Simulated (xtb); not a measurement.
# One shape, several levels: CH3BrGeS (SMILES C[S][Ge][Br])

We compute a comparison of 3 runs (GFN-FF, GFN2-xTB, GFN1-xTB) of CH3BrGeS. 

The results are computed with xtb 6.7.1.

4 further runs of the same task are left out: 3 that didn't finish, 1 set aside as unsound or not needed.

## 1. The system as given

CH3BrGeS has 7 atoms, charge 0, and is taken as a singlet. As SMILES, `C[S][Ge][Br]`. The shape was relaxed beforehand at GFN2-xTB. This is one conformer, not always the lowest.

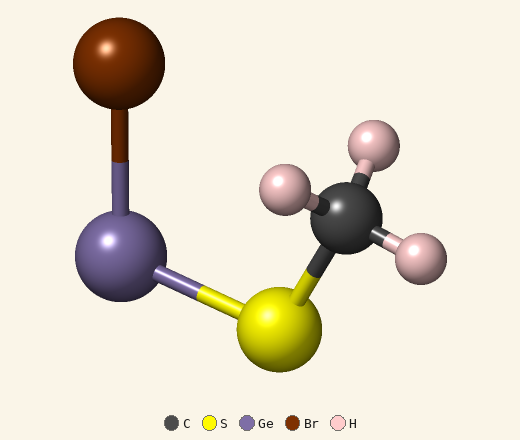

Viewed from a chosen angle; carbon dark grey, sulfur yellow, germanium purple, bromine brown, hydrogen pink.

## 2. Energy and forces at GFN-FF (run 1)

coord reads:

```
$coord
     -0.468712550143      1.447566116260     -0.969879256751  c
      2.026096320683     -0.797082699915     -1.807587288893  s
      2.283673550374     -3.837502746074      1.170702341741  ge
     -0.923267272161     -2.598757035764      4.024071626906  br
     -0.485155057154      2.864864489181     -2.450810377467  h
     -2.275218915693      0.477811581433     -0.892840791828  h
     -0.041951919967      2.314600808130      0.840172235009  h
$end
```

Command:

```bash
$ xtb coord --gfnff --grad --parallel 1 > out.txt 2> xtb.err
```

The log of the run:

```text
* xtb version 6.7.1
[...]
         ::                     SUMMARY                     ::
         :::::::::::::::::::::::::::::::::::::::::::::::::::::
         :: total energy              -0.692053971971 Eh    ::
         :: gradient norm              0.044928409985 Eh/a0 ::
         ::.................................................::
         :: bond energy               -0.709217592219 Eh    ::
         :: angle energy               0.004011742014 Eh    ::
         :: torsion energy             0.000211274303 Eh    ::
         :: repulsion energy           0.034670515366 Eh    ::
         :: electrostat energy        -0.016191653910 Eh    ::
         :: dispersion energy         -0.004405160041 Eh    ::
         :: HB energy                  0.000000000000 Eh    ::
         :: XB energy                  0.000000000000 Eh    ::
         :: bonded atm energy         -0.001133097485 Eh    ::
         :: external energy            0.000000000000 Eh    ::
         :: add. restraining           0.000000000000 Eh    ::
         :: total charge               0.000000000000 e     ::
[...]
molecular dipole:
                 x           y           z       tot (Debye)
 q only:        0.205      -0.067      -0.194       0.736
           -------------------------------------------------
          | TOTAL ENERGY               -0.692053971971 Eh   |
          | GRADIENT NORM               0.044928409985 Eh/α |
           -------------------------------------------------
########################################################################
[WARNING] Runtime exception occurred
-1- gfnff_setup: Could not read topology file.
########################################################################
[...]
```

Standard error:

```text
normal termination of xtb
```

It took 0.018 s on 1 thread of Arm Neoverse N1, shared host.

## 3. Energy and forces at GFN2-xTB (run 2)

input.xyz reads:

```xyz
7
start
C     -0.248032     0.766019    -0.513238
S      1.072164    -0.421798    -0.956534
Ge     1.208468    -2.030719     0.619509
Br    -0.488572    -1.375203     2.129447
H     -0.256733     1.516021    -1.296913
H     -1.203994     0.252847    -0.472471
H     -0.022200     1.224834     0.444600
```

Command:

```bash
$ xtb input.xyz --gfn 2 --json --grad | tee input.out
```

The log of the run:

```text
* xtb version 6.7.1
[...]
          :  # basis functions                  37          :
[...]
          :  # electrons                        24          :
[...]
          :  Hamiltonian                  GFN2-xTB          :
[...]
          :  net charge                          0          :
          :  unpaired electrons                  0          :
[...]
   *** convergence criteria satisfied after 17 iterations ***
[...]
         ::                     SUMMARY                     ::
         :::::::::::::::::::::::::::::::::::::::::::::::::::::
         :: total energy             -13.034871094149 Eh    ::
         :: gradient norm              0.000296030558 Eh/a0 ::
         :: HOMO-LUMO gap              2.874808878358 eV    ::
         ::.................................................::
         :: SCC energy               -13.099402370853 Eh    ::
         :: -> isotropic ES           -0.007256810565 Eh    ::
         :: -> anisotropic ES          0.001191907456 Eh    ::
         :: -> anisotropic XC         -0.006541581029 Eh    ::
         :: -> dispersion             -0.005851981896 Eh    ::
         :: repulsion energy           0.064531276704 Eh    ::
         :: add. restraining           0.000000000000 Eh    ::
         :: total charge              -0.000000000000 e     ::
         :::::::::::::::::::::::::::::::::::::::::::::::::::::
[...]
        12        2.0000           -0.3904105             -10.6236 (HOMO)
        13                         -0.2847633              -7.7488 (LUMO)
[...]
          | TOTAL ENERGY              -13.034871094149 Eh   |
          | GRADIENT NORM               0.000296030558 Eh/α |
          | HOMO-LUMO GAP               2.874808878358 eV   |
           -------------------------------------------------
[...]
```

Standard error:

```text
normal termination of xtb
```

It took 0.038 s on 1 thread of Arm Neoverse N1, shared host.

## 4. Energy and gradient at GFN1-xTB (run 3)

.CHRG reads:

```
0
```

.UHF reads:

```
0
```

geom.xyz reads:

```xyz
7

C     -0.24803200     0.76601900    -0.51323800
S      1.07216400    -0.42179800    -0.95653400
Ge     1.20846800    -2.03071900     0.61950900
Br    -0.48857200    -1.37520300     2.12944700
H     -0.25673300     1.51602100    -1.29691300
H     -1.20399400     0.25284700    -0.47247100
H     -0.02220000     1.22483400     0.44460000
```

Command:

```bash
$ xtb --gfn 1 --grad --json -- geom.xyz | tee xtb.out
```

The log of the run:

```text
* xtb version 6.7.1
[...]
          :  # basis functions                  40          :
[...]
          :  # electrons                        24          :
[...]
          :  Hamiltonian                  GFN1-xTB          :
[...]
          :  net charge                          0          :
          :  unpaired electrons                  0          :
[...]
   *** convergence criteria satisfied after 12 iterations ***
[...]
         ::                     SUMMARY                     ::
         :::::::::::::::::::::::::::::::::::::::::::::::::::::
         :: total energy             -13.035340948095 Eh    ::
         :: gradient norm              0.030758328078 Eh/a0 ::
         :: HOMO-LUMO gap              2.508456611572 eV    ::
         ::.................................................::
         :: SCC energy               -13.100494748900 Eh    ::
         :: -> electrostatic           0.008876992001 Eh    ::
         :: repulsion energy           0.068331902629 Eh    ::
         :: dispersion energy         -0.003178099473 Eh    ::
         :: halogen bond corr.        -0.000000002350 Eh    ::
         :: add. restraining           0.000000000000 Eh    ::
         :: total charge              -0.000000000000 e     ::
         :::::::::::::::::::::::::::::::::::::::::::::::::::::
[...]
        12        2.0000           -0.3673488              -9.9961 (HOMO)
        13                         -0.2751647              -7.4876 (LUMO)
[...]
          | TOTAL ENERGY              -13.035340948095 Eh   |
          | GRADIENT NORM               0.030758328078 Eh/α |
          | HOMO-LUMO GAP               2.508456611572 eV   |
           -------------------------------------------------
[...]
```

Standard error:

```text
normal termination of xtb
```

Wall time 0.034 s (1 thread of Arm Neoverse N1, shared host).

## 5. Overview of the runs

```csv
run,level,energy (Eh),dipole moment (D),dispersion energy (kJ/mol),largest force (eV/Å),wall time
1,GFN-FF,-0.692054,0.74,-11.57,1.521,0.018 s
2,GFN2-xTB,-13.034871,3.55,-15.36,0.009,0.038 s
3,GFN1-xTB,-13.035341,0.94,-8.34,1.043,0.034 s
```

## 6. Summary of results

| quantity | value |
| --- | --- |
| run 3: total energy | -13.03534 Eh |
| run 3: dipole moment | 0.94 D |
| run 3: HOMO energy | -10.00 eV |
| run 3: LUMO energy | -7.49 eV |
| run 3: HOMO–LUMO gap | 2.51 eV |
| run 3: dispersion energy | -8.34 kJ/mol |
| run 3: largest force on an atom | 1.043 eV/Å |

What this shows: The dipole moment (its size) runs from 0.74 D (GFN-FF) to 3.55 D (GFN2-xTB). Force-field and semi-empirical energies have zeros of their own, so their totals don't compare. All runs together took 0.09 s, the longest 0.038 s.
